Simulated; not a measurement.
## YN (model cell, started as CsCl type): a soft mode frozen in

Which phase does YN (model cell, started as CsCl type) fall into along its unstable mode, and how much energy does it gain?

Calculated with an electronic-structure code; DFT LDA, scalar-relativistic, plane waves, PAW.

The structure was built from a prototype and need not be the compound's stable phase.

## Step 1: The structure

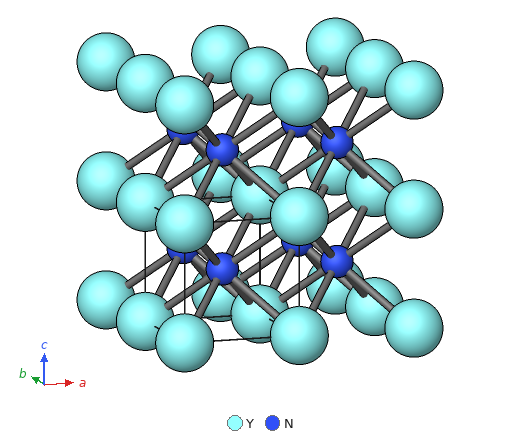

Start, viewed slightly off an axis; yttrium teal, nitrogen blue. 2×2×2 cells are drawn. Some periodic images of atoms are drawn too.

## Step 2: Phonons on a q mesh

The cell comes from relaxations at this level that are not shown. Stability and thermal properties need the whole zone. Linear response on a 4×4×4 q mesh gives force constants as far as a supercell of that size would.

input.yaml reads:

```yaml
crystal:
  lattice:
    - [2.9320316301, 0.0, 0.0]
    - [0.0, 2.9320316301, 0.0]
    - [0.0, 0.0, 2.9320316301]
  atoms:
    - { symbol: "Y", position: [0.0, 0.0, 0.0] }
    - { symbol: "N", position: [0.5, 0.5, 0.5] }
kpoints:
  mp_grid: { grid: [12, 12, 12] }
hamiltonian:
  xc: lda
scf:
  occupations: { method: methfessel_paxton, width: 0.15 }
output:
  eigenvalues: true
phonons:
  method: dfpt
  qmesh: [4, 4, 4]
  temperatures: { t_max: 1000, t_step: 50 }
  qpath:
    path:
      - [[0.0, 0.0, 0.0], [0.0, 0.5, 0.0], [0.5, 0.5, 0.0], [0.0, 0.0, 0.0], [0.5, 0.5, 0.5], [0.0, 0.5, 0.0]]
      - [[0.5, 0.5, 0.5], [0.5, 0.5, 0.0]]
    npoints: 10
```

Started as:

```
$ dft run input.yaml --threads 4 --pin off --max-ram 7168MiB --backend cpu --events-out ev --progress --plain --runs-dir out
```

Numbers of over 12 decimals in the logs are rounded to 6 here.

What it wrote:

```text
Engine: dft, x86_64-unknown-linux-gnu
Pseudopotentials: kind: paw
Pseudopotential: Y, paw, valence charge 11, recommended cutoff 420 eV (normal), Y.paw
Pseudopotential: N, paw, valence charge 5, recommended cutoff 420 eV (normal), N.paw
Functional definition: SPW92
  exchange = slater_x
  correlation = pw_c
Crystal: 2 atoms, lattice volume = 25.206 Å³
Basis set: ecut = 420 eV, 485 PW (Γ), exchange–correlation on 40×40×40 points (8 copies of the dense FFT grid, shifted against one another)
Bands: 12, of which v1, the nominal top of the filled ones, is band 8 counted from 1 (7 counted from 0)
Symmetry: 48 space group operations
k-points: 84 of 1728
Non-local potential: Y, projectors of the file, l = 0: 3, l = 1: 2, l = 2: 2, l = 3: 1
Non-local potential: N, projectors of the file, l = 0: 2, l = 1: 2, l = 2: 1
PAW form: soft (Blöchl's): semilocal exchange-correlation on the pseudo side does not see the compensation charge
PAW frozen core: Y, regenerated for the run's functional, and the local potential with it (the file was generated under x = pbe(κ = 0.804, μ = 0.219515), c = pbe(β = 0.066725))
PAW frozen core: N, regenerated for the run's functional, and the local potential with it (the file was generated under x = pbe(κ = 0.804, μ = 0.219515), c = pbe(β = 0.066725))
PAW one-centre angular grid: Y, 590 points (default); XC on 64 Gauss nodes
PAW one-centre angular grid: N, 110 points (default); XC on 64 Gauss nodes
Initial density: superposition of atomic densities (neutral atoms: chi_scale 0, normalization atom), corrected by the library's trained network
Initial wavefunctions: pseudopotential atomic-orbital guess
Functional: x = slater, c = lda
SCF iter   1: F=—  HF=-4121.465863 eV  |F-HF|=—  |Δ(HF+E_count)|=         —  Δρ=8.30e-3  dr2=9.59e-3  ethr=1.77e-3  ⟨swp⟩=5.0  Hψ=5231  notcnv=0
preconditioner: auto → none  [metal: Δε(μ)=0.030 eV  Ē_g=16.872 eV  σ=0.150 eV  W_gap=0.17  n_scr=6 (ndim 8)  ℏωp=27.7 eV  f_vac=0.000  D(μ)=0.38/eV (n_scr^D=0)  sad-step TF]
SCF iter   2: F=—  HF=-4121.464048 eV  |F-HF|=—  |Δ(HF+E_count)|=   1.82e-3  S|Δr|=    0.00e0  Δρ=4.73e-3  dr2=3.28e-3  ethr=5.99e-5  ⟨swp⟩=1.0  Hψ=1685  notcnv=0
SCF iter   3: F=—  HF=-4121.463344 eV  |F-HF|=—  |Δ(HF+E_count)|=   7.04e-4  S|Δr|=    0.00e0  Δρ=4.95e-4  dr2=6.05e-5  ethr=2.05e-5  ⟨swp⟩=2.1  Hψ=1248  notcnv=0
SCF iter   4: F=—  HF=-4121.463325 eV  |F-HF|=—  |Δ(HF+E_count)|=   1.89e-5  S|Δr|=    0.00e0  Δρ=1.40e-4  dr2=3.77e-6  ethr=3.78e-7  ⟨swp⟩=2.5  Hψ=1696  notcnv=0
SCF iter   5: F=—  HF=-4121.463324 eV  |F-HF|=—  |Δ(HF+E_count)|=   2.08e-7  S|Δr|=    0.00e0  Δρ=2.77e-5  dr2=1.92e-7  ethr=2.36e-8  ⟨swp⟩=2.0  Hψ=1632  notcnv=0
SCF iter   6: F=—  HF=-4121.463325 eV  |F-HF|=—  |Δ(HF+E_count)|=   4.70e-7  S|Δr|=    0.00e0  Δρ=6.53e-6  dr2=1.05e-8  ethr=1.20e-9  ⟨swp⟩=2.4  Hψ=1578  notcnv=0
SCF iter   7: F=—  HF=-4121.463325 eV  |F-HF|=—  |Δ(HF+E_count)|=   2.16e-9  S|Δr|=    0.00e0  Δρ=1.48e-6  dr2=4.75e-10  ethr=6.55e-11  ⟨swp⟩=1.9  Hψ=1153  notcnv=0
SCF iter   8: F=-4121.463325 eV  HF=-4121.463325 eV  |F-HF|=1.82e-12  |Δ(HF+E_count)|=  9.19e-11  S|Δr|=    0.00e0  Δρ=7.17e-8  dr2=9.48e-13  ethr=1.00e-12  ⟨swp⟩=4.2  Hψ=4432  notcnv=0
SCF 1 converged in 8 iterations: F = -4121.463325 eV  dr2 = 9.48e-13
  greatest PAW one-centre occupation: 0.992 electrons in one spin orbital (limit 2), on the Y atom at site 0 (counted from 0), in its partial waves of l = 0
Initial density: read from a saved state, or passed on in memory by an earlier SCF of this step, an earlier step, the calling program or the single point that the run made first
iter 1 solved again at ethr=1.64e-7 eV; its pass at ethr=3.10e-3 eV (dr2=2.62e-5 eV) is discarded
SCF iter   1: F=—  HF=-4121.463326 eV  |F-HF|=—  |Δ(HF+E_count)|=         —  Δρ=4.51e-7  dr2=2.02e-11  ethr=1.64e-7  ⟨swp⟩=2.8  Hψ=7946  notcnv=0
eigensolver tolerance schedule: the retry pair's looser diagonalisation over-reported the residual by 1299952.02 of it (diagonalisation noise at an unbounded share of the residual, at the tolerance the schedule requests for it); recorded, not acted on — ethr = c·dr2/N_el stays at c = 1.0e-1
preconditioner: auto → none  [metal: Δε(μ)=0.005 eV  Ē_g=16.884 eV  σ=0.150 eV  W_gap=0.03  n_scr=6 (ndim 8)  ℏωp=27.7 eV  f_vac=0.000  D(μ)=0.37/eV (n_scr^D=0)]
SCF iter   2: F=—  HF=-4121.463325 eV  |F-HF|=—  |Δ(HF+E_count)|=   9.29e-7  S|Δr|=    0.00e0  Δρ=2.52e-7  dr2=7.15e-12  ethr=1.00e-12  ⟨swp⟩=2.0  Hψ=4447  notcnv=0
SCF iter   3: F=-4121.463325 eV  HF=-4121.463325 eV  |F-HF|=0.00e0  |Δ(HF+E_count)|=    0.00e0  S|Δr|=    0.00e0  Δρ=1.51e-7  dr2=2.36e-12  ethr=1.00e-12  ⟨swp⟩=1.0  Hψ=2352  notcnv=0
SCF 2 converged in 3 iterations: F = -4121.463325 eV  dr2 = 2.36e-12
phonons: the bands overlap, so this run is a metal and interpolates without the dipole-dipole term. If the crystal is really an insulator or semiconductor, its LO-TO splitting is missing
NSCF: frozen V_eff on 84 k-points
NSCF: frozen V_eff on 196 k-points
DFPT response loops at q = (0, 0, 0) (fractional): preconditioner auto → Kerker (q_TF=auto, 2.529 Å⁻¹) (partly filled bands, converged f_vac=0.000); β = 1.00, the filter's whole step (`scf.mixing.beta` (0.50) is not read by the response loops under this deck's `scf.mixing.preconditioner`; to damp them name `kerker` or `kerker_dos`, under which they read `scf.mixing.beta`, and type it under 1.00, their step now; both keys bind the ground state too); Broyden in place of MSR1
NSCF: frozen V_eff on 1176 k-points
DFPT response loops at q = (0, 0, 0.25) (fractional): mixed as the last ones told, above
NSCF: frozen V_eff on 686 k-points
DFPT response loops at q = (0, 0, -0.5) (fractional): mixed as the last ones told, above
NSCF: frozen V_eff on 2016 k-points
DFPT response loops at q = (0, 0.25, 0.25) (fractional): mixed as the last ones told, above
NSCF: frozen V_eff on 1176 k-points
DFPT response loops at q = (0, 0.25, -0.5) (fractional): mixed as the last ones told, above
NSCF: frozen V_eff on 686 k-points
DFPT response loops at q = (0, -0.5, -0.5) (fractional): mixed as the last ones told, above
NSCF: frozen V_eff on 1872 k-points
DFPT response loops at q = (0.25, 0.25, 0.25) (fractional): mixed as the last ones told, above
NSCF: frozen V_eff on 2016 k-points
DFPT response loops at q = (0.25, 0.25, -0.5) (fractional): mixed as the last ones told, above
NSCF: frozen V_eff on 1176 k-points
DFPT response loops at q = (0.25, -0.5, -0.5) (fractional): mixed as the last ones told, above
NSCF: frozen V_eff on 392 k-points
DFPT response loops at q = (-0.5, -0.5, -0.5) (fractional): mixed as the last ones told, above
SCF converged after 8 iterations
Stability not checked: this state was not tested for a lower state beside it, because cold or Methfessel-Paxton smearing, or corrected tetrahedra, fill the levels in a way that the test cannot read (fill_not_monotonic; see scf.lower_state_search)
Free energy (F): -4121.463325 eV
Harris-Foulkes:  -4121.463325 eV  (|F-HF|=1.82e-12)
Internal energy: -4121.463272 eV  (E = F + TS)
E sigma→0 (E₀):  -4121.463312 eV
Entropy (-TS):   -0.000053 eV (-0.027 meV/atom)
Fermi energy:    14.724439 eV
--- Per-component energies (eV) ---
  E_band       = -17.701175
  E_kinetic    = 439.657158
  E_local      = -500.826042  (includes V_loc(G=0)·N_el)
  E_nonlocal   = 100.569035
  E_hartree    = 148.808817
  E_xc         = -234.220980
  E_vxc        = -278.526779  (∫ρ·V_xc dr)
  E_paw        = -2842.036863  (= ΣΔE_a)
  E_vpaw       = -76.192249  (= ΣTr[D̂ρ^β])
  E_aug_tail   = 0.000090  (compensation charges beyond the density's cutoff)
  E_ewald      = -1233.824115
  E_core_change = 0.409630  (= ΣΔE_core)
  E_smearing   = -0.000053  (= −TS)
  E_closure    = -0.000000  (closes the sum)
  Σ components = -4121.463325   (vs F -4121.463325, Δ=0.00e0)
--- Band table (eV; the first three rows and the last of 84) ---
  k-point 0: bands = [... 4 lower, 1.0711, 13.9034, 13.9034, 14.8219, 14.8219, 14.8219, 20.4088, 22.1621]
  k-point 1: bands = [... 4 lower, 1.2081, 13.5485, 13.9680, 14.7242, 14.7242, 15.1345, 20.7595, 22.1579]
  k-point 2: bands = [... 4 lower, 1.5707, 12.6574, 14.1523, 14.4586, 14.4586, 16.0851, 21.5890, 22.1733]
  k-point 83: bands = [... 4 lower, 3.4789, 9.6366, 9.6366, 9.6366, 23.0535, 23.0535, 23.0535, 25.0319]
--- Phonons (Γ-DFPT): 2 representative perturbations + reference (Σ response iterations 5) ---
  ASR residual: 7.026e-5 → 0.000e0 eV/Å²; symmetrization residual: 9.933e-7 eV/Å²
  ASR residual per site (eV/Å²): 7.03e-5 2.49e-5
  Γ frequencies (cm⁻¹): -213.59 -213.59 -213.59 0.00 0.00 0.00
--- Phonons (arbitrary-q DFPT): 10 irreducible q on the 4×4×4 mesh ---
  q = [0.0000, 0.0000, 0.0000] (star 1, of the zone-centre solve; hermiticity 9.79e-7, symmetrization 1.01e-12): -213.59 -213.59 -213.59 -0.00 0.00 0.00
  q = [0.0000, 0.0000, 0.2500] (star 6, 4 solved perturbations in 1848 linear systems a pass and spin channel, the states on 588 of 1728 k-point pairs; hermiticity 1.31e-7, symmetrization 4.21e-14): -158.02 -158.02 60.10 60.10 196.07 452.44
  q = [0.0000, 0.0000, -0.5000] (star 3, 4 solved perturbations in 1078 linear systems a pass and spin channel, the states on 343 of 1728 k-point pairs; hermiticity 8.00e-9, symmetrization 2.13e-9): -153.92 -153.92 182.40 182.40 275.18 551.55
  q = [0.0000, 0.2500, 0.2500] (star 12, 4 solved perturbations in 3108 linear systems a pass and spin channel, the states on 1008 of 1728 k-point pairs; hermiticity 1.14e-7, symmetrization 5.69e-14): -145.81 -84.38 162.82 167.05 341.94 470.47
  q = [0.0000, 0.2500, -0.5000] (star 12, 6 solved perturbations on 588 of 1728 k-point pairs; hermiticity 9.40e-8, symmetrization 1.76e-9): -162.99 -124.14 138.92 244.44 369.62 502.76
  q = [0.0000, -0.5000, -0.5000] (star 3, 4 solved perturbations in 1078 linear systems a pass and spin channel, the states on 343 of 1728 k-point pairs; hermiticity 4.32e-8, symmetrization 1.28e-11): -271.34 -171.66 232.73 232.73 436.40 436.40
  q = [0.2500, 0.2500, 0.2500] (star 8, 2 solved perturbations on 936 of 1728 k-point pairs; hermiticity 7.03e-8, symmetrization 7.17e-14): 131.48 144.67 144.67 363.50 363.50 432.28
  q = [0.2500, 0.2500, -0.5000] (star 12, 4 solved perturbations in 3108 linear systems a pass and spin channel, the states on 1008 of 1728 k-point pairs; hermiticity 6.16e-8, symmetrization 1.84e-8): 117.90 124.03 224.96 327.40 384.61 475.93
  q = [0.2500, -0.5000, -0.5000] (star 6, 4 solved perturbations in 1848 linear systems a pass and spin channel, the states on 588 of 1728 k-point pairs; hermiticity 2.62e-8, symmetrization 1.20e-8): 100.24 216.86 216.86 339.90 445.55 445.55
  q = [-0.5000, -0.5000, -0.5000] (star 1, 2 solved perturbations on 196 of 1728 k-point pairs; hermiticity 1.03e-9, symmetrization 5.13e-10): 201.99 201.99 201.99 458.18 458.18 458.18
  sum rule: each row above includes the acoustic sum rule's correction from the zone centre's row sums; it moved no ω² by more than (0.70 cm⁻¹)²
  mesh force constants: q→R imaginary residual 6.56e-19; ASR residual 7.026e-5 → 0.000e0 eV/Å²; symmetrization residual 7.994e-15 eV/Å²
  interpolated dispersion: 62 rows × 6 modes
  density of states and harmonic sums: on the 24×24×24 q-mesh, interpolated from the force constants of a 4×4×4 supercell (no non-analytic term)
  largest difference from the sums on the solved wave vectors: F 9.07e-3 eV, S 8.95e-6 and C_V 2.43e-6 eV/K
  zero-point energy: 0.082490 eV/cell   skipped modes (ω ≤ 0): 589, of them read as no rigid motion or as one in doubt: 586 (1.219e0 modes/cell left out, lowest -271.34 cm⁻¹)   left out of the sums: 2.03e-1 of the cell's modes: C_V's classical limit lies that fraction below 3 k_B per atom; for a crystal, a wire or a layer, F and S can be off by more, and a phonons.interpolated_qmesh denser along its periods is the remedy for the sampling
```

Run time: 1.7 min. Hardware: 4 threads of Intel Xeon Platinum 8259CL at 2.50GHz (Skylake/Cascade Lake), shared host; peak memory 1.1 GiB.

Numbers from this step:

| Item | Value |
| --- | --- |
| volume per atom | 12.60 Å³ |
| gap on the k-mesh | 0 eV |
| sum-rule residual before enforcement | 7.03e-5 eV/Å² |
| lowest frequency on the path | -271.3 cm⁻¹ |
| point group | m-3m |
| highest frequency on the path or at a solved wavevector | 551.5 cm⁻¹ |
| highest optical mode at the zone centre (no LO-TO term) | -213.6 cm⁻¹ |
| lowest optical zone-centre mode | -213.6 cm⁻¹ |
| lowest mode on the q mesh (acoustic modes at Γ apart) | -271.3 cm⁻¹ |

Frequencies (cm⁻¹) solved at each irreducible wavevector; negative means imaginary. Frequencies by wavevector, by row:

```csv
q in reciprocal lattice units,star,mode 1,mode 2,mode 3,mode 4,mode 5,mode 6
0 0 0,1,-213.6,-213.6,-213.6,0,0,0
0 0 0.25,6,-158,-158,60.1,60.1,196.1,452.4
0 0 -0.5,3,-153.9,-153.9,182.4,182.4,275.2,551.5
0 0.25 0.25,12,-145.8,-84.4,162.8,167.1,341.9,470.5
0 0.25 -0.5,12,-163,-124.1,138.9,244.4,369.6,502.8
0 -0.5 -0.5,3,-271.3,-171.7,232.7,232.7,436.4,436.4
0.25 0.25 0.25,8,131.5,144.7,144.7,363.5,363.5,432.3
0.25 0.25 -0.5,12,117.9,124,225,327.4,384.6,475.9
0.25 -0.5 -0.5,6,100.2,216.9,216.9,339.9,445.6,445.6
-0.5 -0.5 -0.5,1,202,202,202,458.2,458.2,458.2
```

Interpolated from a 4×4×4 q mesh. Phonon branches along the path, in cm⁻¹:

```csv
point,branch 1,branch 2,branch 3,branch 4,branch 5,branch 6
Γ,-214,-214,-214,0,0,0
X,-154,-154,182,182,275,552
M,-271,-172,233,233,436,436
Γ,-214,-214,-214,0,0,0
R,202,202,202,458,458,458
X,-154,-154,182,182,275,552
jump to R,202,202,202,458,458,458
M,-271,-172,233,233,436,436
```

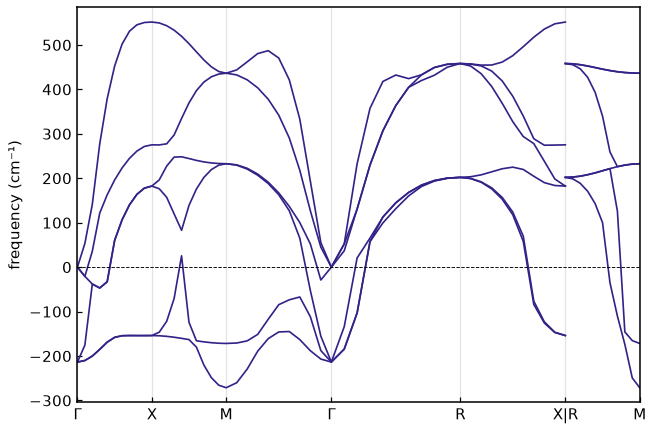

Phonon branches along the path.

Symmetry leaves 10 wavevectors to solve. The lowest mode among them, the acoustic zeros apart, lies at q = (0, -0.5, -0.5) and is imaginary, 271.3i cm⁻¹, so the energy falls along it.

## Step 3: The mode frozen in, largest atomic shift 0 Å

The mode followed lies at q = (0, -0.5, -0.5) with frequency 271.3i cm⁻¹, the softest among the wavevectors solved. At small amplitude the distorted cell has space group no. 129 by a symmetry search on the positions. The undistorted cell that holds it gives the zero of energy on the same k mesh.

System of this step: YN (model cell, started as CsCl type). It takes space group Pm-3m (No. 221, cubic). The conventional cell has a = 2.932 Å, b = 2.932 Å, c = 2.932 Å, α = 90.00°, β = 90.00°, γ = 90.00°. Nearest to Y lie 8 N at 2.54 Å. Nearest to N lie 8 Y at 2.54 Å. Farther neighbours and most contacts between anions are not listed.

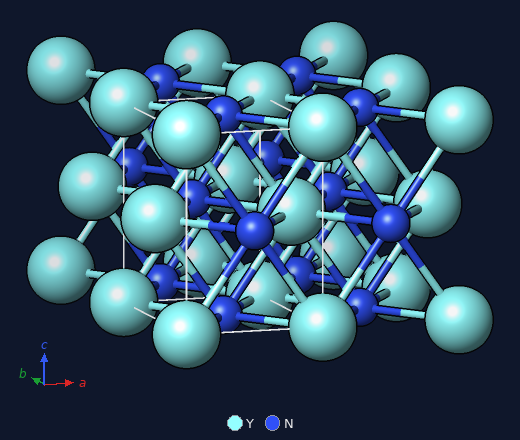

The cell of this step (yttrium teal, nitrogen blue). 2×2×1 cells are drawn. Some periodic images of atoms are drawn too.

input.yaml reads:

```yaml
crystal:
  lattice:
    - [-2.9320316301, 0.0, 0.0]
    - [0.0, -2.9320316301, -2.9320316301]
    - [0.0, -2.9320316301, 2.9320316301]
  atoms:
    - { symbol: "Y", position: [0.0, 0.0, 0.0] }
    - { symbol: "Y", position: [0.0, 0.5, 0.5] }
    - { symbol: "N", position: [0.5, 0.0, 0.5] }
    - { symbol: "N", position: [0.5, 0.5, 0.0] }
kpoints:
  mp_grid: { grid: [12, 10, 10] }
hamiltonian:
  xc: lda
scf:
  occupations: { method: methfessel_paxton, width: 0.15 }
output:
  forces: true
  stress: true
  eigenvalues: true
```

What it wrote:

```text
[...]
Crystal: 4 atoms, lattice volume = 50.412 Å³
Basis set: ecut = 420 eV, 985 PW (Γ)
Bands: 20, of which v1, the nominal top of the filled ones, is band 16 counted from 1 (15 counted from 0)
Symmetry: 32 space group operations
[...]
k-points: 147 of 1200
[...]
--- Band table (eV; the first three rows and the last of 147) ---
  k-point 0: bands = [... 12 lower, 13.9035, 13.9050, 14.8187, 14.8187, 14.8206, 15.1075, 15.4987, 18.2197]
  k-point 1: bands = [... 12 lower, 13.7610, 13.8399, 14.6941, 14.7518, 14.9779, 15.0967, 15.6649, 18.3689]
  k-point 2: bands = [... 12 lower, 13.3903, 13.5266, 14.5784, 14.6916, 14.7339, 15.7288, 15.9837, 18.7665]
  k-point 146: bands = [... 12 lower, 12.5622, 12.5622, 15.1055, 15.1055, 15.4977, 15.4977, 18.2200, 18.2200]
[key lines of the parts left out:]
SCF converged after 6 iterations
Free energy (F): -8242.926612 eV
Fermi energy:    14.725057 eV
P = ⅓ Tr σ = -0.0165 GPa (-0.165 kbar)
```

Wall time 1.9 s (4 threads); peak memory 0.47 GiB; 6.4 s of CPU time.

Numbers from this step:

* pressure: -0.01645 GPa
* energy from the undistorted cell: 0 meV/atom

The run ends at a pressure of -0.02 GPa.

## Step 4: The mode frozen in, largest atomic shift 0.32 Å

The atoms are moved along the unstable eigenvector, the largest shift by 0.32 Å, with the cell fixed.

input.yaml, the sections that differ from step 3:

```yaml
crystal:
  lattice:
    - [-2.9320316301, 0.0, 0.0]
    - [0.0, -2.9320316301, -2.9320316301]
    - [0.0, -2.9320316301, 2.9320316301]
  atoms:
    - { symbol: "Y", position: [0.0, 0.0, 0.0] }
    - { symbol: "Y", position: [0.0, 0.5, 0.5] }
    - { symbol: "N", position: [0.609139341, 0.0, 0.5] }
    - { symbol: "N", position: [0.390860659, 0.5, 0.0] }
# kpoints, hamiltonian, scf, output: as in step 3
```

What it wrote:

```text
[...]
Crystal: 4 atoms, lattice volume = 50.412 Å³
Basis set: ecut = 420 eV, 985 PW (Γ)
Bands: 20, of which v1, the nominal top of the filled ones, is band 16 counted from 1 (15 counted from 0)
Symmetry: 16 space group operations
[...]
k-points: 147 of 1200
[...]
--- Band table (eV; the first three rows and the last of 147) ---
  k-point 0: bands = [... 12 lower, 12.6832, 13.9369, 14.1589, 14.1589, 14.6716, 15.5245, 16.8716, 19.0005]
  k-point 1: bands = [... 12 lower, 12.6912, 13.6045, 14.0128, 14.6439, 14.6812, 15.6574, 16.7212, 19.0356]
  k-point 2: bands = [... 12 lower, 12.7141, 13.3065, 13.7804, 14.6674, 15.3896, 15.8976, 16.3994, 19.1558]
  k-point 146: bands = [... 12 lower, 12.4651, 12.4651, 13.5101, 13.5101, 17.1533, 17.1533, 18.2512, 18.2512]
[key lines of the parts left out:]
SCF converged after 6 iterations
Free energy (F): -8243.106897 eV
Fermi energy:    14.640489 eV
P = ⅓ Tr σ = 6.4983 GPa (64.983 kbar)
```

Elapsed: 1.9 s, on 4 threads; peak memory 0.45 GiB; 6.7 s of CPU time.

Numbers from this step:

| Item | Value |
| --- | --- |
| pressure | 6.498 GPa |
| energy from the undistorted cell | -45.08 meV/atom |

The energy, extrapolated to zero smearing, is -45.08 meV/atom against the undistorted cell.

The run ends at a pressure of 6.50 GPa, with forces up to 0.083 eV/Å.

## Step 5: Energy along the mode, all amplitudes (two of the runs are shown above)

An imaginary frequency means negative curvature, so the energy should fall and then rise again as anharmonic terms take over.

Numbers from this step:

| Quantity | Value |
| --- | --- |
| depth at the lowest point sampled | 45.08 meV/atom |
| largest atomic shift at that point | 0.32 Å |

Energy from the parent against largest atomic shift:

```csv
largest atomic shift (Å),energy from the parent (meV/atom)
0.000,0
0.040,-1.45
0.080,-5.95
0.140,-17.4
0.220,-33.5
0.320,-45.1
0.450,-32.9
0.600,37.0
```

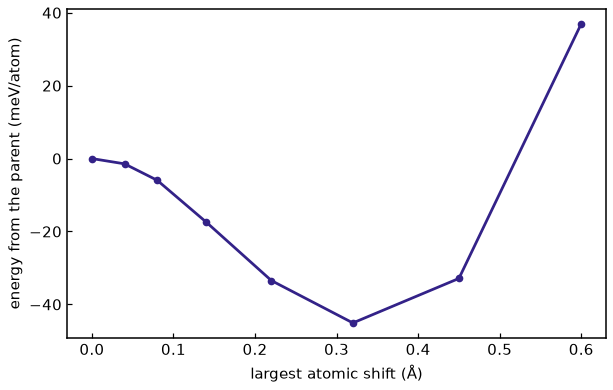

Energy from the parent against largest atomic shift.

Displacement at unit largest shift by atom:

```csv
atom,x (Å),y (Å),z (Å),size
Y1,0.00,0.00,0.00,0.00
Y2,0.00,0.00,0.00,0.00
N3,-1.00,0.00,0.00,1.00
N4,1.00,0.00,0.00,1.00
```

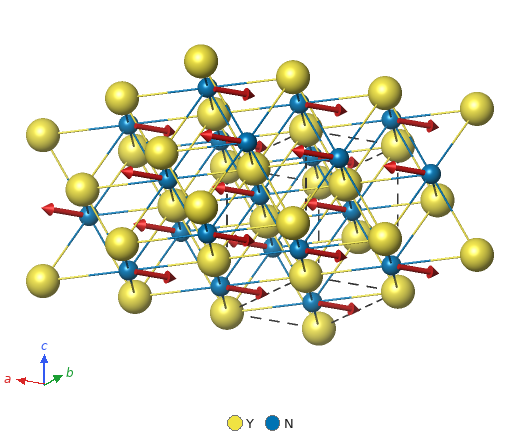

Displacement at unit largest shift as arrows, the longest 1 Å. 3×2×1 cells are drawn. Some periodic images of atoms are drawn too.

The lowest of the steps tried is at 0.32 Å, 45.1 meV/atom below the parent; the bottom of the well need not coincide with a step.

[end of part 1 of 2]

[Logs are printed without paths, hosts, clocks, repeated set-up lines and the standing remarks that a program may print on its own settings, such as how far it seeks lower states.]

[Hosts, paths, dates, database ids (printed as entryN), source tags and the programs' standing remarks are cut or masked in the printed files.]
